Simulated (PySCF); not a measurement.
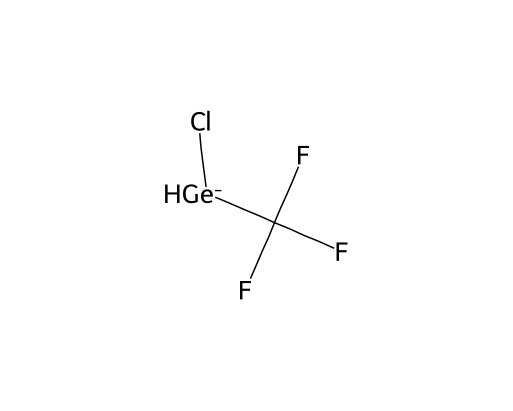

2D structure. Charge −1, singlet.

> Write the SMILES.

F[C](F)(F)[GeH-][Cl]

> Give the formula, hydrogens included.

CHClF3Ge, charge -1.

> An optimisation with GFN2-xTB gave a structure of which point group?

C1.

More results for the same structure follow; atom numbers are the same in all pictures, views and colours differ. The geometry was computed by an optimisation with GFN2-xTB. No frequency run is at hand to confirm it as a minimum.

**NMR shielding**

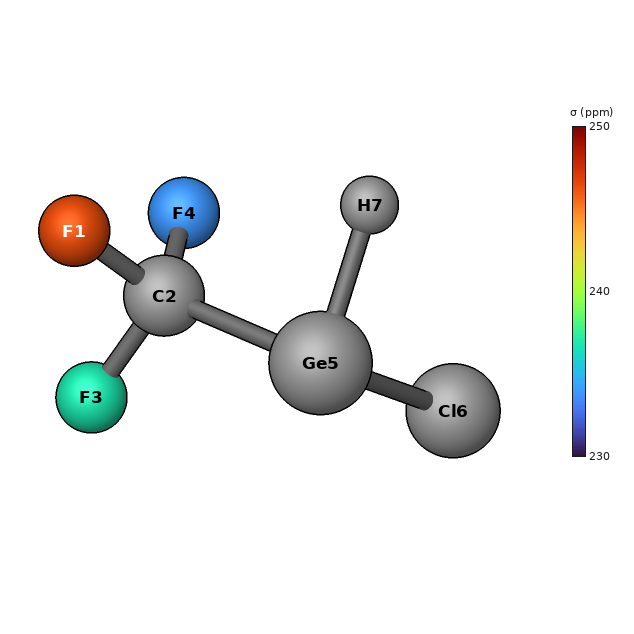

Atoms are coloured by their isotropic NMR shieldings (F only, the others grey). No frequency run is at hand to confirm it as a minimum. Method: GIAO PBE0/pcSseg-1 NMR shielding, non-relativistic, gas phase (PySCF 2.14.0).

List the isotropic NMR shieldings of the F atoms.

```json
{"atom": "F1", "σ (ppm)": "246.4"}
{"atom": "F3", "σ (ppm)": "236.9"}
{"atom": "F4", "σ (ppm)": "233.9"}
```

**Quadrupole coupling**

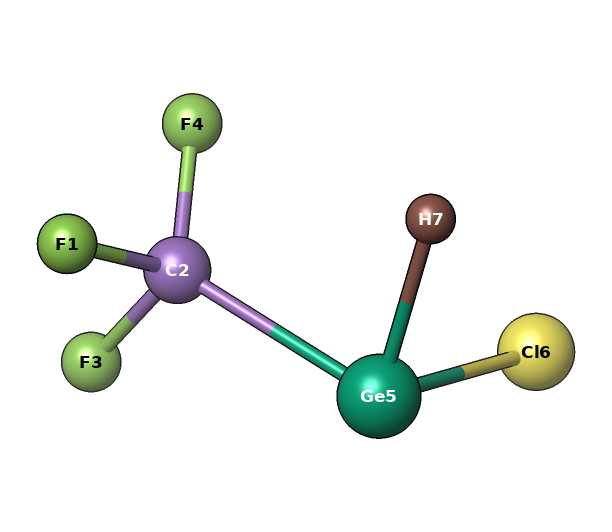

No frequency run is at hand to confirm it as a minimum. Electric field gradients from the ground-state density, PBE0/pcSseg-1 (PySCF 2.14.0), non-relativistic apart from any core potentials.

Give the largest field-gradient component, the quadrupole coupling constant and the asymmetry for 73Ge at Ge5 (Q = −196 mb), 35Cl at Cl6 (Q = −81.7 mb).

```tsv
atom	V_zz (a.u.)	e²qQ/h (MHz)	η
Ge5	−2.425	111.7	0.73
Cl6	1.918	−36.8	0.16
```

**Bond orders**

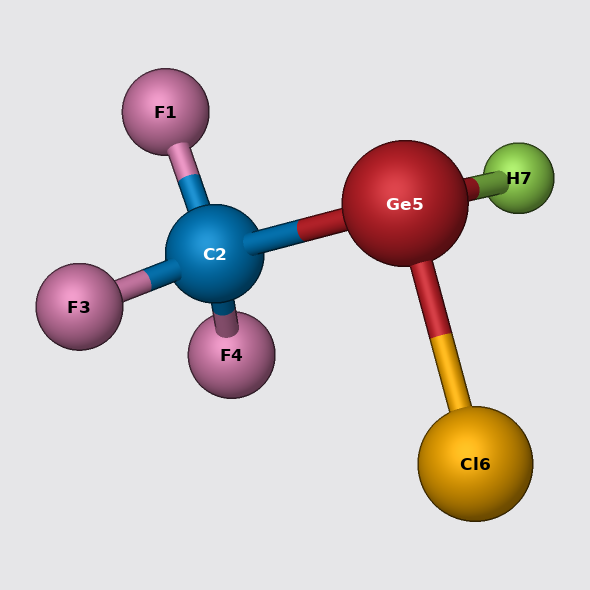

Every bond is drawn as one stick. No frequency run is at hand to confirm it as a minimum. Level of theory: PBE0/pcSseg-1 (PySCF 2.14.0).

List the Mayer bond orders of F1–C2, C2–F3, C2–F4, C2–Ge5, Ge5–Cl6, Ge5–H7.

```
   bond  Mayer order  length (Å)
  F1–C2         0.89       1.378
  C2–F3         0.91       1.376
  C2–F4         0.95       1.356
 C2–Ge5         0.72       2.124
Ge5–Cl6         0.73       2.265
 Ge5–H7         0.92       1.681
```

The geometry is semi-empirical. Around Ge such bond lengths and angles can be off by a tenth of an ångström or more and by several degrees, and values that hang on the shape move with them.

Timing: the PBE0/pcSseg-1 NMR shielding run behind this (7 atoms in its input) took 15 s on one thread of Arm Neoverse V1, with a peak memory of 0.66 GiB. The host was shared with other jobs, which can slow a run.
